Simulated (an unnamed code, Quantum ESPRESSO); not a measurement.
# In2STe, 1 layer: capacitance across a vacuum gap, part 2 of 5

Aim: potential against charge for In2STe, 1 layer facing a metal electrode, and the capacitance that follows.

Quantum ESPRESSO 7.5; plane-wave DFT, PBEsol, GBRV ultrasoft pseudopotentials; geometry by the unnamed code with PAW datasets.

So far: The structure; Relaxation with the unnamed code.

### 3. SCF with pw.x: charge -0.0449 e

ESM with bc3 puts vacuum below and a metal electrode at the cell's upper end, z = c/2, which holds the counter charge and sets the zero of potential. tot_charge counts missing electrons, so a negative value adds electrons. The energies and forces that the log prints for charged cells are not used here.

Level of this step: plane-wave DFT, PBEsol, GBRV ultrasoft pseudopotentials (Quantum ESPRESSO 7.5).

Input file q0.in:

```
&control
  prefix = 'q0'
  outdir = './out'
  pseudo_dir = './pseudo'
  calculation = 'scf'
  tprnfor = .true.
/
&system
  ibrav = 0
  nat = 4
  ntyp = 3
  ecutwfc = 40
  ecutrho = 200
  occupations = 'smearing'
  smearing = 'fd'
  degauss = 0.004
  assume_isolated = 'esm'
  esm_bc = 'bc3'
  tot_charge = -0.0449
/
&electrons
  conv_thr = 1e-08
  mixing_beta = 0.4
  electron_maxstep = 120
  mixing_mode = 'local-TF'
/
ATOMIC_SPECIES
  Te  127.6000  te_pbesol_v1.uspp.F.UPF
  In  114.8180  in_pbesol_v1.4.uspp.F.UPF
  S   32.0600  s_pbesol_v1.4.uspp.F.UPF
CELL_PARAMETERS angstrom
  4.16522127325227 0.00000000000000 -0.00000000000000
  -2.08261063662614 3.60718743501983 0.00000000000000
  -0.00000000000000 0.00000000000000 21.03824446340000
ATOMIC_POSITIONS crystal
  Te  0.333333333333 0.666666666667 0.015405052254
  In  -0.000000000000 -0.000000000000 0.086487447487
  In  -0.000000000000 -0.000000000000 0.220768701511
  S   0.333333333333 0.666666666667 0.269789846515
K_POINTS automatic
  18 18 1 0 0 0
```

Launch:

```
$ OMP_NUM_THREADS=1 mpirun -n 4 pw.x -nk 4 -in q0.in > q0.out
```

Log:

```text
Program PWSCF v.7.5 starts
[citation notice left out]

     Parallel version (MPI & OpenMP), running on       4 processor cores
     Number of MPI processes:                 4
     Threads/MPI process:                     1

     MPI processes distributed on     1 nodes
[...]
Current dimensions of program PWSCF are:
     Max number of different atomic species (ntypx) = 10
     Max number of k-points (npk) =  40000
     Max angular momentum in pseudopotentials (lmaxx) =  4
     Message from routine setup:
     using ibrav=0 with symmetry is DISCOURAGED, use correct ibrav instead

     K-points division:     npool     =       4
     Subspace diagonalization in iterative solution of the eigenvalue problem:
     a serial algorithm will be used

     G-vector sticks info
     --------------------
     sticks:   dense  smooth     PW     G-vecs:    dense   smooth      PW
     Sum         847     673    199               101873    72761   11625

     Using Slab Decomposition

     bravais-lattice index     =            0
     lattice parameter (alat)  =       7.8711  a.u.
     unit-cell volume          =    2133.1082 (a.u.)^3
     number of atoms/cell      =            4
     number of atomic types    =            3
     number of electrons       =        38.04
     number of Kohn-Sham states=           23
     kinetic-energy cutoff     =      40.0000  Ry
     charge density cutoff     =     200.0000  Ry
     scf convergence threshold =      1.0E-08
     mixing beta               =       0.4000
     number of iterations used =            8  local-TF  mixing
     Exchange-correlation= SLA  PW   PSX  PSC
                           (   1   4  10   8   0   0   0)

     Effective Screening Medium Method
     =================================
     Boundary Conditions: Vacuum-Slab-Metal
     total charge in unit cell        =  -0.0449
     grid points for fit at edges     =        4

     celldm(1)=   7.871127  celldm(2)=   0.000000  celldm(3)=   0.000000
     celldm(4)=   0.000000  celldm(5)=   0.000000  celldm(6)=   0.000000

     crystal axes: (cart. coord. in units of alat)
               a(1) = (   1.000000   0.000000  -0.000000 )
               a(2) = (  -0.500000   0.866025   0.000000 )
               a(3) = (  -0.000000   0.000000   5.050931 )

     reciprocal axes: (cart. coord. in units 2 pi/alat)
               b(1) = (  1.000000  0.577350  0.000000 )
               b(2) = ( -0.000000  1.154701 -0.000000 )
               b(3) = (  0.000000  0.000000  0.197983 )

     PseudoPot. # 1 for Te read from file:
     ./pseudo/te_pbesol_v1.uspp.F.UPF
     Pseudo is Ultrasoft + core correction, Zval =  6.0
     Generated by new atomic code, or converted to UPF format
     Using radial grid of  891 points,  5 beta functions with:
                l(1) =   0
                l(2) =   0
                l(3) =   1
                l(4) =   1
                l(5) =   2
     Q(r) pseudized with  6 coefficients,  rinner =    1.800   1.800   1.800
                                                       1.800   1.800

     PseudoPot. # 2 for In read from file:
     ./pseudo/in_pbesol_v1.4.uspp.F.UPF
     Pseudo is Ultrasoft + core correction, Zval = 13.0
     Generated by new atomic code, or converted to UPF format
     Using radial grid of  889 points,  6 beta functions with:
                l(1) =   0
                l(2) =   0
                l(3) =   1
                l(4) =   1
                l(5) =   2
                l(6) =   2
     Q(r) pseudized with  6 coefficients,  rinner =    1.400   1.400   1.400
                                                       1.400   1.400

     PseudoPot. # 3 for S  read from file:
     ./pseudo/s_pbesol_v1.4.uspp.F.UPF
     Pseudo is Ultrasoft + core correction, Zval =  6.0
     Generated by new atomic code, or converted to UPF format
     Using radial grid of  907 points,  6 beta functions with:
                l(1) =   0
                l(2) =   0
                l(3) =   1
                l(4) =   1
                l(5) =   2
                l(6) =   2
     Q(r) pseudized with  8 coefficients,  rinner =    1.300   1.300   1.300
                                                       1.300   1.300

     atomic species   valence    mass     pseudopotential
     Te                6.00   127.60000     Te( 1.00)
     In               13.00   114.81800     In( 1.00)
     S                 6.00    32.06000     S ( 1.00)

      6 Sym. Ops. (no inversion) found

   Cartesian axes

     site n.     atom                  positions (alat units)
         1        Te     tau(   1) = (  -0.0000000   0.5773503   0.0778099  )
         2        In     tau(   2) = (   0.0000000   0.0000000   0.4368421  )
         3        In     tau(   3) = (   0.0000000   0.0000000   1.1150874  )
         4        S      tau(   4) = (  -0.0000000   0.5773503   1.3626898  )

     number of k points=    37  Fermi-Dirac smearing, width (Ry)=  0.0040
                       cart. coord. in units 2pi/alat
        k(    1) = (   0.0000000   0.0000000   0.0000000), wk =   0.0061728
        k(    2) = (   0.0000000   0.0641500   0.0000000), wk =   0.0370370
        k(    3) = (   0.0000000   0.1283001   0.0000000), wk =   0.0370370
        k(    4) = (   0.0000000   0.1924501   0.0000000), wk =   0.0370370
        k(    5) = (   0.0000000   0.2566001   0.0000000), wk =   0.0370370
        k(    6) = (   0.0000000   0.3207501   0.0000000), wk =   0.0370370
        k(    7) = (   0.0000000   0.3849002   0.0000000), wk =   0.0370370
        k(    8) = (   0.0000000   0.4490502   0.0000000), wk =   0.0370370
        k(    9) = (   0.0000000   0.5132002   0.0000000), wk =   0.0370370
        k(   10) = (   0.0000000  -0.5773503   0.0000000), wk =   0.0185185
[...]
k(   37) = (   0.3333333   0.5773503   0.0000000), wk =   0.0123457

     Dense  grid:   101873 G-vectors     FFT dimensions: (  36,  36, 180)

     Smooth grid:    72761 G-vectors     FFT dimensions: (  32,  32, 162)

     Initial potential from superposition of free atoms

     starting charge      34.9998, renormalised to      38.0449

     negative rho (up, down):  3.452E-04 0.000E+00
     Starting wfcs are   26 randomized atomic wfcs

     Self-consistent Calculation

     iteration #  1     ecut=    40.00 Ry     beta= 0.40
     Davidson diagonalization with overlap
[...]
iteration #  8     ecut=    40.00 Ry     beta= 0.40
[...]
c_bands:  1 eigenvalues not converged
     c_bands:  1 eigenvalues not converged
     c_bands:  1 eigenvalues not converged
     c_bands:  1 eigenvalues not converged
     c_bands:  3 eigenvalues not converged
     c_bands:  1 eigenvalues not converged
     c_bands:  1 eigenvalues not converged
[...]
negative rho (up, down):  8.350E-03 0.000E+00

[...]
total energy              =    -316.92020366 Ry
     estimated scf accuracy    <       0.00341108 Ry

     iteration #  9     ecut=    40.00 Ry     beta= 0.40
[...]
negative rho (up, down):  8.057E-03 0.000E+00

[...]
total energy              =    -316.92133628 Ry
     estimated scf accuracy    <       0.00336524 Ry

     iteration # 10     ecut=    40.00 Ry     beta= 0.40
[...]
negative rho (up, down):  3.784E-03 0.000E+00

[...]
total energy              =    -316.92238448 Ry
     estimated scf accuracy    <       0.00355700 Ry

     iteration # 11     ecut=    40.00 Ry     beta= 0.40
[...]
negative rho (up, down):  9.118E-04 0.000E+00

[...]
total energy              =    -316.92451573 Ry
     estimated scf accuracy    <       0.00095418 Ry

     iteration # 12     ecut=    40.00 Ry     beta= 0.40
[...]
c_bands:  1 eigenvalues not converged
     c_bands:  1 eigenvalues not converged
     c_bands:  1 eigenvalues not converged
     c_bands:  1 eigenvalues not converged
     c_bands:  1 eigenvalues not converged
     c_bands:  2 eigenvalues not converged
     c_bands:  1 eigenvalues not converged
     c_bands:  2 eigenvalues not converged
[...]
negative rho (up, down):  4.833E-04 0.000E+00

[...]
total energy              =    -316.92486788 Ry
     estimated scf accuracy    <       0.00025047 Ry

     iteration # 13     ecut=    40.00 Ry     beta= 0.40
[...]
c_bands:  2 eigenvalues not converged
[...]
negative rho (up, down):  4.119E-04 0.000E+00

[...]
total energy              =    -316.92450849 Ry
     estimated scf accuracy    <       0.00062793 Ry

     iteration # 14     ecut=    40.00 Ry     beta= 0.40
[...]
c_bands:  2 eigenvalues not converged
[...]
negative rho (up, down):  6.721E-05 0.000E+00

[...]
total energy              =    -316.92470229 Ry
     estimated scf accuracy    <       0.00035029 Ry

[...]
iteration # 29     ecut=    40.00 Ry     beta= 0.40
[...]
negative rho (up, down):  1.341E-04 0.000E+00

[...]
total energy              =    -316.92516282 Ry
     estimated scf accuracy    <       0.00000056 Ry

     iteration # 30     ecut=    40.00 Ry     beta= 0.40
[...]
negative rho (up, down):  1.281E-04 0.000E+00

[...]
total energy              =    -316.92518078 Ry
     estimated scf accuracy    <       0.00000041 Ry

     iteration # 31     ecut=    40.00 Ry     beta= 0.40
[...]
negative rho (up, down):  1.343E-04 0.000E+00

[...]
total energy              =    -316.92517700 Ry
     estimated scf accuracy    <       0.00000027 Ry

     iteration # 32     ecut=    40.00 Ry     beta= 0.40
[...]
negative rho (up, down):  1.237E-04 0.000E+00

[...]
total energy              =    -316.92515839 Ry
     estimated scf accuracy    <       0.00000011 Ry

     iteration # 33     ecut=    40.00 Ry     beta= 0.40
[...]
negative rho (up, down):  1.201E-04 0.000E+00

[...]
total energy              =    -316.92515391 Ry
     estimated scf accuracy    <       0.00000003 Ry

     iteration # 34     ecut=    40.00 Ry     beta= 0.40
[...]
negative rho (up, down):  1.127E-04 0.000E+00

[...]
total energy              =    -316.92515093 Ry
     estimated scf accuracy    <       0.00000001 Ry

     iteration # 35     ecut=    40.00 Ry     beta= 0.40
[...]
negative rho (up, down):  1.121E-04 0.000E+00

[...]
total energy              =    -316.92514893 Ry
     estimated scf accuracy    <       0.00000001 Ry

     iteration # 36     ecut=    40.00 Ry     beta= 0.40
[...]
negative rho (up, down):  1.200E-04 0.000E+00

[...]
End of self-consistent calculation

          k = 0.0000 0.0000 0.0000 (  9027 PWs)   bands (ev):

   -18.0776 -17.9302 -17.9302 -17.8497 -17.8497 -17.6525 -17.6525 -17.5475
   -17.5475 -17.5161 -16.1740 -14.9177  -9.0767  -6.8652  -5.3594  -5.3594
    -4.2039  -3.6714  -3.6714  -2.8855  -1.0579   0.4733   0.4733

          k = 0.0000 0.0642 0.0000 (  9043 PWs)   bands (ev):

   -18.0781 -17.9363 -17.9290 -17.8505 -17.8492 -17.6559 -17.6511 -17.5507
   -17.5476 -17.5111 -16.1511 -14.8892  -9.0654  -6.8814  -5.5007  -5.3883
    -4.1627  -3.9242  -3.7202  -2.7397  -0.8635   0.3011   0.5165

          k = 0.0000 0.1283 0.0000 (  9047 PWs)   bands (ev):

   -18.0798 -17.9525 -17.9257 -17.8530 -17.8476 -17.6657 -17.6468 -17.5572
   -17.5479 -17.4996 -16.0846 -14.8054  -9.0368  -6.9519  -5.7892  -5.4696
    -4.4865  -4.0748  -3.8531  -2.4250  -0.5634   0.0371   0.6272

          k = 0.0000 0.1925 0.0000 (  9074 PWs)   bands (ev):

   -18.0848 -17.9729 -17.9213 -17.8568 -17.8447 -17.6804 -17.6403 -17.5638
   -17.5482 -17.4859 -15.9806 -14.6716  -9.0087  -7.1300  -6.0416  -5.5885
    -5.0607  -4.0482  -4.0389  -2.0919  -0.7543   0.1527   0.7607

          k = 0.0000 0.2566 0.0000 (  9104 PWs)   bands (ev):

   -18.0959 -17.9902 -17.9167 -17.8617 -17.8403 -17.6979 -17.6328 -17.5699
   -17.5484 -17.4718 -15.8488 -14.4965  -9.0131  -7.4226  -6.2340  -5.7265
    -5.4941  -4.2438  -4.0777  -1.8812  -1.1040   0.2413   0.8706

          k = 0.0000 0.3208 0.0000 (  9100 PWs)   bands (ev):

   -18.1133 -18.0003 -17.9127 -17.8670 -17.8343 -17.7156 -17.6248 -17.5752
   -17.5481 -17.4586 -15.7019 -14.2938  -9.0876  -7.7677  -6.4417  -5.8650
    -5.6560  -4.4407  -4.1829  -1.8818  -1.3483   0.2074   0.9299

[...]
the Fermi energy is    -2.6223 ev

!    total energy              =    -316.92514652 Ry
     estimated scf accuracy    <          1.3E-09 Ry
     smearing contrib. (-TS)   =      -0.00012671 Ry
     internal energy E=F+TS    =    -316.92501980 Ry

     The total energy is F=E-TS. E is the sum of the following terms:
     one-electron contribution =   -8077.95490301 Ry
     hartree contribution      =    4049.80445033 Ry
     xc contribution           =     -97.39199801 Ry
     ewald contribution        =    3808.61743089 Ry

     convergence has been achieved in  36 iterations

     negative rho (up, down):  1.200E-04 0.000E+00

     Forces acting on atoms (cartesian axes, Ry/au):

     atom    1 type  1   force =     0.00000000    0.00000000    0.01042225
     atom    2 type  2   force =     0.00000000    0.00000000   -0.00198056
     atom    3 type  2   force =     0.00000000    0.00000000   -0.00191455
     atom    4 type  3   force =     0.00000000    0.00000000   -0.00615941

     Total force =     0.012416     Total SCF correction =     0.000063

[...]
=------------------------------------------------------------------------------=
   JOB DONE.
=------------------------------------------------------------------------------=
[...]
```

Hardware: 4 MPI ranks of Intel Xeon Platinum 8488C (Sapphire Rapids), shared host.

This step gave:

| Item | Value |
| --- | --- |
| Fermi energy | -2.622 eV |
| vacuum line at the lower end of the cell, over the Fermi level | 4.261 eV |
| slope of the potential above | -0.5394 eV/Å |
| vacuum line at the upper end of the cell, over the Fermi level | 2.623 eV |

The potential energy, planar mean oscillates, so the rows of the table below give means over windows of 2 Å about each position, cut where the curve ends. Its maxima inside the range that stand out by 2 % of the span (Å: eV): 0.3: 15.9, 3.3: 1.99, 7.5: 4.09. Its minima: -0.6: 1.39, 1.8: -9.51, 5.4: -10.3.

Electrostatic potential energy of an electron; zero at the Fermi level. The potential energy, planar mean by z; means over each step:

```
z (Å)  potential energy, planar mean (eV)
  -10                                4.26
   -8                                4.26
   -6                                4.26
   -4                                4.26
   -2                                4.04
    0                                7.84
    2                               -5.26
    4                               -3.84
    6                               -4.08
    8                                3.86
   10                                3.06
```

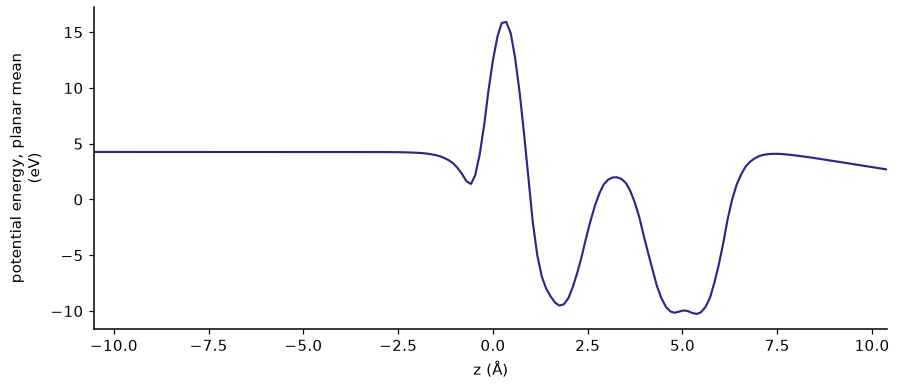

Potential energy, planar mean, plotted against z.

The run needed 36 iterations to bring the estimated error under 1e-08 Ry.

Inside the slab this potential holds the local part of the pseudopotentials, which can be repulsive at the nuclei; only its value in the vacuum has a meaning of its own.

Gauss's law asks for a slope of 180.95 q/A = -0.541 eV/Å in the gap; the run gives -0.539.

### 4. Ground state: charge -0.0225 e

The charge is stepped; where the run before has converged, its density is the start.

q1.in is the input of step 3 with these lines changed:

```diff
@@ -1,3 +1,3 @@
 &control
-  prefix = 'q0'
+  prefix = 'q1'
   outdir = './out'
@@ -18,3 +18,3 @@
   esm_bc = 'bc3'
-  tot_charge = -0.0449
+  tot_charge = -0.0225
 /
@@ -25,2 +25,3 @@
   mixing_mode = 'local-TF'
+  startingpot = 'file'
 /
```

Launch:

```
$ cp -r out/q0.save out/q1.save
$ OMP_NUM_THREADS=1 mpirun -n 4 pw.x -nk 4 -in q1.in > q1.out
```

Log:

```text
[banner, memory and clock lines left out]
Program PWSCF v.7.5 starts
[...]
Message from routine setup:
[...]
number of electrons       =        38.02
     number of Kohn-Sham states=           23
     kinetic-energy cutoff     =      40.0000  Ry
     charge density cutoff     =     200.0000  Ry
[...]
number of k points=    37  Fermi-Dirac smearing, width (Ry)=  0.0040
[...]
Dense  grid:   101873 G-vectors     FFT dimensions: (  36,  36, 180)
[...]
The initial density is read from file :
[...]
negative rho (up, down):  1.200E-04 0.000E+00
     Starting wfcs are   26 randomized atomic wfcs
[...]
negative rho (up, down):  1.538E-04 0.000E+00
[...]
estimated scf accuracy    <       0.02070883 Ry
[...]
negative rho (up, down):  7.111E-04 0.000E+00
[...]
estimated scf accuracy    <       0.01320402 Ry
[...]
negative rho (up, down):  2.579E-04 0.000E+00
[...]
estimated scf accuracy    <       0.00126602 Ry
[...]
negative rho (up, down):  8.874E-05 0.000E+00
[...]
estimated scf accuracy    <       0.00090369 Ry
[...]
negative rho (up, down):  1.211E-07 0.000E+00
[...]
estimated scf accuracy    <       0.00035349 Ry
[...]
negative rho (up, down):  5.771E-08 0.000E+00
[...]
estimated scf accuracy    <       0.00007249 Ry
[...]
negative rho (up, down):  3.954E-07 0.000E+00
[...]
estimated scf accuracy    <       0.00006381 Ry
[...]
negative rho (up, down):  2.122E-05 0.000E+00
[...]
estimated scf accuracy    <       0.00002244 Ry
[...]
negative rho (up, down):  5.416E-06 0.000E+00
[...]
estimated scf accuracy    <       0.00001661 Ry
[...]
negative rho (up, down):  1.527E-05 0.000E+00
[...]
estimated scf accuracy    <       0.00001643 Ry
[...]
negative rho (up, down):  1.323E-05 0.000E+00
[...]
estimated scf accuracy    <       0.00000528 Ry
[...]
negative rho (up, down):  7.802E-06 0.000E+00
[...]
estimated scf accuracy    <       0.00000264 Ry
[...]
negative rho (up, down):  1.097E-05 0.000E+00
[...]
estimated scf accuracy    <       0.00000322 Ry
[...]
negative rho (up, down):  2.358E-05 0.000E+00
[...]
estimated scf accuracy    <       0.00000200 Ry
[...]
negative rho (up, down):  8.824E-05 0.000E+00
[...]
estimated scf accuracy    <       0.00000339 Ry
[...]
negative rho (up, down):  9.369E-05 0.000E+00
[...]
estimated scf accuracy    <       0.00000013 Ry
[...]
negative rho (up, down):  8.254E-05 0.000E+00
[...]
estimated scf accuracy    <       0.00000011 Ry
[...]
negative rho (up, down):  1.166E-04 0.000E+00
[...]
estimated scf accuracy    <       0.00000009 Ry
[...]
negative rho (up, down):  1.350E-04 0.000E+00
[...]
estimated scf accuracy    <       0.00000003 Ry
[...]
negative rho (up, down):  1.294E-04 0.000E+00
[...]
estimated scf accuracy    <       0.00000003 Ry
[...]
negative rho (up, down):  1.266E-04 0.000E+00
[...]
the Fermi energy is    -3.7790 ev
!    total energy              =    -316.91976696 Ry
     estimated scf accuracy    <          2.1E-09 Ry
     smearing contrib. (-TS)   =      -0.00012098 Ry
     internal energy E=F+TS    =    -316.91964598 Ry
[...]
one-electron contribution =   -8075.04924312 Ry
     hartree contribution      =    4046.89273743 Ry
     xc contribution           =     -97.38057119 Ry
     ewald contribution        =    3808.61743089 Ry
     convergence has been achieved in  21 iterations
     negative rho (up, down):  1.266E-04 0.000E+00
[...]
Total force =     0.012857     Total SCF correction =     0.000113
[...]
```

Numbers from this step:

- Fermi energy: -3.779 eV
- vacuum line at the lower end of the cell, over the Fermi level: 4.358 eV
- slope of the potential above: -0.2701 eV/Å
- vacuum line at the upper end of the cell, over the Fermi level: 3.779 eV

The electrode's potential over the Fermi level goes from 2.623 to 3.779 eV, the far face's from 4.261 to 4.358 eV.

[end of part 2 of 5]

[Logs are printed without paths, hosts, clocks, repeated set-up lines and the standing remarks that a program may print on its own settings, such as how far it seeks lower states.]

[Hosts, paths, dates, database ids (printed as entryN), source tags and the programs' standing remarks are cut or masked in the printed files.]

[Maps of the electrostatic potential energy from the unnamed code leave out the sawtooth potential of an applied field or a dipole correction, so their vacuum need not be flat; planar profiles and work functions include it.]
